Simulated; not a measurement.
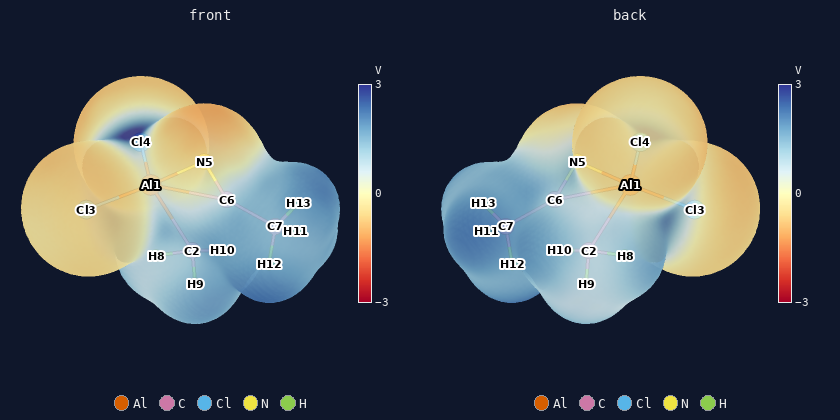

Figure. C3H6AlCl2N. The molecular electrostatic potential painted on the density surface at 0.004 e/bohr³, seen from the front and from behind; the colour scale runs from red (negative) to blue (positive).

A transition-state structure; geometry: PBE0-D4/def2-TZVP.

The calculation used RKS PBE0-D4/def2-TZVPP.

Input

```
crystal:
  periodic: [false, false, false]
  atoms:
    - {symbol: Al, position_ang: [-0.190431, -1.444199, 1.030397]}
    - {symbol: C, position_ang: [-0.872580, 0.488930, 0.571250]}
    - {symbol: Cl, position_ang: [-1.760430, -2.767579, 0.598590]}
    - {symbol: Cl, position_ang: [0.578294, -1.374049, 2.981549]}
    - {symbol: N, position_ang: [1.122381, -1.359716, -0.307632]}
    - {symbol: C, position_ang: [0.701080, -0.254909, -0.539291]}
    - {symbol: C, position_ang: [0.919552, 0.898554, -1.427642]}
    - {symbol: H, position_ang: [-1.543124, 0.188528, 1.400464]}
    - {symbol: H, position_ang: [-1.530294, 0.697788, -0.269211]}
    - {symbol: H, position_ang: [-0.367778, 1.386823, 0.919933]}
    - {symbol: H, position_ang: [1.164077, 1.790040, -0.850195]}
    - {symbol: H, position_ang: [0.028107, 1.102735, -2.020872]}
    - {symbol: H, position_ang: [1.751247, 0.646954, -2.087242]}
basis:
  gaussian: {orbitals: def2-TZVPP}
hamiltonian: {xc: pbe0, dispersion: d4}
output: {orbitals: {seedname: orbitals}}
```

Command:

```sh
dft run in.yaml --threads 4 --pin off --events-out ev --progress --plain --max-ram 66560MiB --backend cuda --devices 0, --max-vram 37GiB
```

Question: Describe the electrostatic potential map.

Answer: The most negative region (about −1.1 V, or −25 kcal/mol for a unit charge) lies over N5, the most positive (about +2.6 V, or +60 kcal/mol for a unit charge) over Al1. N5 is a likely acceptor of a hydrogen bond.

The PBE0-D4/def2-TZVPP run behind this (13 atoms in its input) took 7 s (wall time) on one NVIDIA H100 GPU, with 4 threads of AMD EPYC 7R13. The host and GPU were shared with other jobs. The program was a development build.
